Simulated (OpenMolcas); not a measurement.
Single-point calculation of AlHClO (part 1 of 2)

- system: AlHClO, multiplicity 2
- method: CASPT2/ANO-RCC-VDZ, DKH2 (OpenMolcas 26.06)

The geometry comes from this level: PBE0-D4/def2-TZVP.

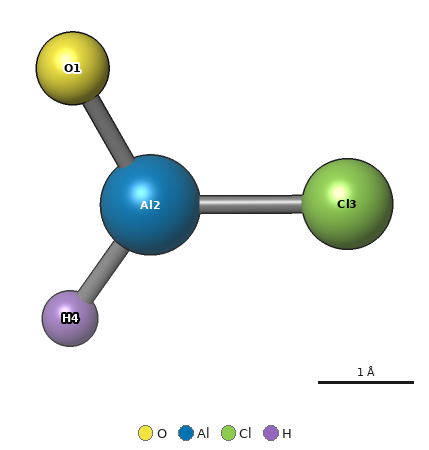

Fig. 1: The structure (ball-and-stick view, seen at a tilt; atoms are numbered from 1 in the order of the input). Sticks mark near contacts. Bond lengths as drawn: Al–Cl 2.08 Å, Al–H 1.57 Å and Al–O 1.73 Å.

Input
```
* AlClHO CASPT2
>>> EXPORT MOLCAS_PRINT=2

&GATEWAY
  BasisSet
  O.ANO-RCC-VDZ....
  O1 0.290600 -1.035900 1.350600 angstrom
  End of Basis
  BasisSet
  Al.ANO-RCC-VDZ....
  Al2 0.118400 0.049000 0.015600 angstrom
  End of Basis
  BasisSet
  Cl.ANO-RCC-VDZ....
  Cl3 -1.573200 -0.210600 -1.168800 angstrom
  End of Basis
  BasisSet
  H.ANO-RCC-VDZ....
  H4 1.219700 1.137300 -0.217800 angstrom
  End of Basis
  RICD

&SEWARD
  Relativistic
  R02E00

&RASSCF
  FileOrb
  $CurrDir/step2.RasOrb
  Spin
  2
  Nactel
  5 0 0
  Inactive
  17
  Ras2
  4
  OrbListing
  Nothing

&CASPT2
  IPEA
  0
  Sig1
  0.2
```

Run as:
```bash
export MOLCAS_MEM=1860
pymolcas step16.input > step16.log
```

The program's output
```
--- Start Module: gateway ---

                                              &GATEWAY

                       available to each process: 1.9 GB of memory, 1 thread

++    Symmetry information:
      ---------------------

                    Character Table for C1

                             E
                    a        1  x, y, xy, Rz, z, xz, Ry, yz, Rx, I
--

++    Basis set information:
      ----------------------

      Basis set label: O.ANO-RCC...3S2P.

      Electronic valence basis set:
      ------------------
      Associated Effective Charge   8.000000 au
      Associated Actual Charge      8.000000 au
      Nuclear Model: Point charge

      Shell  nPrim  nBasis  Cartesian Spherical Contaminant
         s      14       3        X
         p       9       2        X

      Basis set label: AL.ANO-RCC...4S3P.

      Electronic valence basis set:
      ------------------
      Associated Effective Charge  13.000000 au
      Associated Actual Charge     13.000000 au
      Nuclear Model: Point charge

      Shell  nPrim  nBasis  Cartesian Spherical Contaminant
         s      17       4        X
         p      12       3        X

      Basis set label: CL.ANO-RCC...4S3P.

      Electronic valence basis set:
      ------------------
      Associated Effective Charge  17.000000 au
      Associated Actual Charge     17.000000 au
      Nuclear Model: Point charge

      Shell  nPrim  nBasis  Cartesian Spherical Contaminant
         s      17       4        X
         p      12       3        X

      Basis set label: H.ANO-RCC...2S.

      Electronic valence basis set:
      ------------------
      Associated Effective Charge   1.000000 au
      Associated Actual Charge      1.000000 au
      Nuclear Model: Point charge

      Shell  nPrim  nBasis  Cartesian Spherical Contaminant
         s       8       2        X
--

++    Molecular structure info:
      -------------------------

                    ************************************************
                    **** Cartesian Coordinates / bohr, angstrom ****
                    ************************************************

     Center  Label                x              y              z                     x              y              z
        1      O1               0.549154      -1.957567       2.552264              0.290600      -1.035900       1.350600
        2      AL2              0.223744       0.092597       0.029480              0.118400       0.049000       0.015600
        3      CL3             -2.972917      -0.397976      -2.208712             -1.573200      -0.210600      -1.168800
        4      H4               2.304899       2.149186      -0.411582              1.219700       1.137300      -0.217800

                    ***************************************
                    *    InterNuclear Distances / bohr    *
                    ***************************************

               1 O1            2 AL2           3 CL3           4 H4
    1 O1       0.000000
    2 AL2      3.267033        0.000000
    3 CL3      6.124068        3.933040        0.000000
    4 H4       5.360265        2.958936        6.129686        0.000000

                    *******************************************
                    *    InterNuclear Distances / angstrom    *
                    *******************************************

               1 O1            2 AL2           3 CL3           4 H4
    1 O1       0.000000
    2 AL2      1.728839        0.000000
    3 CL3      3.240717        2.081275        0.000000
    4 H4       2.836530        1.565801        3.243690        0.000000
--

            Nuclear Potential Energy            118.89058121 au

--- Stop Module: gateway /rc=_RC_ALL_IS_WELL_ ---

--- Start Module: seward ---

                                              &SEWARD

                       available to each process: 1.9 GB of memory, 1 thread

               SEWARD will generate:
                  Multipole Moment integrals up to order  2
                  Kinetic Energy integrals
                  Nuclear Attraction integrals (point charge)
                  One-Electron Hamiltonian integrals
                  Velocity integrals
                  Relativistic Douglas-Kroll-Hess integrals:
                    - Parametrization         : EXP
                    - DKH order of Hamiltonian: 2
                    - DKH order of Properties : 0
                         - multipole moment operators
                         - electric potential operators
                         - contact operators
                  Orbital angular momentum around ( -1.0996  -0.5138  -0.4564 )
                  Velocity quadrupole around ( -1.0996  -0.5138  -0.4564 )
                  Atomic mean-field integrals
                  RI decomposed two-electron repulsion integrals stored Cholesky style
                   - acCD auxiliary basis
                   - CD Threshold:   1.00E-04

                   Integrals are discarded if absolute value <: 1.00E-14
                   Integral cutoff threshold is set to       <: 1.00E-16

            Nuclear Potential Energy            118.89058121 au

      Basis set specifications :
      Symmetry species         a
      Basis functions           37

--- Stop Module: seward /rc=_RC_ALL_IS_WELL_ ---

--- Start Module: rasscf ---

                                              &RASSCF

                       available to each process: 1.9 GB of memory, 1 thread

      Header of the ONEINT file:
      --------------------------

      OrdInt status: non-squared

      Cartesian coordinates in angstrom:
      -----------------------------------------------------
      No.  Label        X            Y            Z
      -----------------------------------------------------
       1   O1         0.29060000  -1.03590000   1.35060000
       2   AL2        0.11840000   0.04900000   0.01560000
       3   CL3       -1.57320000  -0.21060000  -1.16880000
       4   H4         1.21970000   1.13730000  -0.21780000
      -----------------------------------------------------
      Nuclear repulsion energy =  118.89058121

++    Wave function specifications:
      -----------------------------

      Number of closed shell electrons          34
      Number of electrons in active shells       5
      Max number of holes in RAS1 space          0
      Max nr of electrons in RAS3 space          0
      Number of inactive orbitals               17
      Number of active orbitals                  4
      Number of secondary orbitals              16
      Spin quantum number                      0.5
      State symmetry                             1
--

++    Orbital specifications:
      -----------------------

      Symmetry species                           1
                                                 a
      Frozen orbitals                            0
      Inactive orbitals                         17
      Active orbitals                            4
      RAS1 orbitals                              0
      RAS2 orbitals                              4
      RAS3 orbitals                              0
      Secondary orbitals                        16
      Deleted orbitals                           0
      Number of basis functions                 37
--

++    CI expansion specifications:
      ----------------------------

      Number of CSFs                            20
      Number of determinants                    24
      Number of root(s) required                 1
      Root chosen for geometry opt.              1
      CI root used                               1

      highest root included in the CI            1
      max. size of the explicit Hamiltonian     20
--

++    Optimization specifications:
      ----------------------------

      RASSCF algorithm: LK RI/DF
      Maximum number of macro iterations       200
      Maximum number of SX iterations          100
      Threshold for RASSCF energy            1.000E-08
      Threshold for max MO rotation          1.000E-01
      Threshold for max BLB element          1.000E-04
      Level shift parameter                  5.000E-01
      Make Quasi-Newton update
--

      The MO-coefficients are taken from the file:
      step2.RasOrb
      Title: RASSCF average (pseudo-natural) orbitals

      Total molecular charge    0.00

      ************************************************************************************************************************
      *                                            Wave function control section                                             *
      ************************************************************************************************************************

                                         RASSCF iterations: Energy and convergence statistics
                                         ----------------------------------------------------

          iter iter root      energy       change     param      element    value   shift minimum  type update hh:mm:ss
 Nr of preliminary CI iterations:   1
        1   1    5    1  -778.79447304    0.00E+00   3.62E-04   16  25 1 -8.84E-06   0.29   0.00    SX    NO    0:00:00
        2   1    5    1  -778.79447305   -2.01E-09   2.47E-04   16  25 1 -5.44E-06   0.29   0.00    SX    NO    0:00:00
        3   1    4    1  -778.79447305   -1.64E-09   1.71E-04   16  25 1 -3.41E-06   0.29   0.00    SX    NO    0:00:00
        4   1    4    1  -778.79447305   -1.58E-09   1.19E-04   12  19 1  3.51E-06   0.29   0.00    SX    NO    0:00:00
      Convergence after  4 iterations
        5   1    4    1  -778.79447305   -1.62E-09   1.19E-04   12  19 1  3.64E-06   0.29   0.00    SX    NO    0:00:00

      ************************************************************************************************************************
                                                      Wave function printout:
                       occupation of active orbitals, and spin coupling of open shells (u,d: Spin up or down)
      ************************************************************************************************************************

      Note: transformation to natural orbitals
      has been made, which may change the order of the CSFs.

      printout of CI-coefficients larger than  0.05 for root  1
      energy=    -778.794473
      conf/sym  1111     Coeff  Weight
             1  22u0  -0.99437 0.98876
            12  20u2  -0.09851 0.00970

      Natural orbitals and occupation numbers for root  1
      sym 1:   1.999741   1.979063   1.000254   0.020942
```

The OpenMolcas run behind this (4 atoms in its input) needed 2.7 s (wall time) on one thread of Arm Neoverse V1. The host was shared with other jobs, which can slow a run.
